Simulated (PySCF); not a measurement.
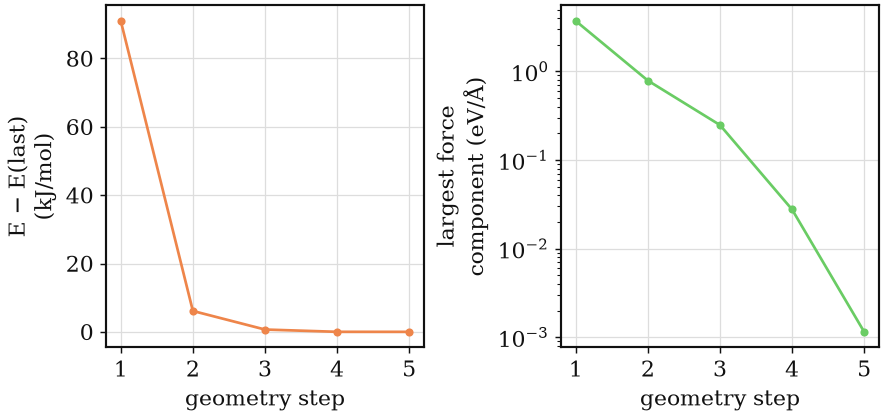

History of a geometry optimisation. The run: AtS3- (SMILES [S-][At+2]([S-])[S-]) (charge −1), by RKS-based PBE0, At def2-SVPD with ECP60, S def2-SVPD; non-relativistic Hamiltonian with scalar-relativistic core potentials; density fitting in PySCF 2.14.0. The start has point group D3h, which is kept. A held symmetry can leave a saddle point.

The optimisation met its thresholds at geometry 5, counting the start as the first. The energy fell by about 91 kJ/mol from the first step to the last. The largest force component goes from about 3.7 eV/Å at the start to 1.1 × 10⁻³ eV/Å at the end.

Run time: the PySCF run behind this (4 atoms in its input) took 14 s of wall time on 2 threads of Arm Neoverse V2. The host was shared, so the time is rough.
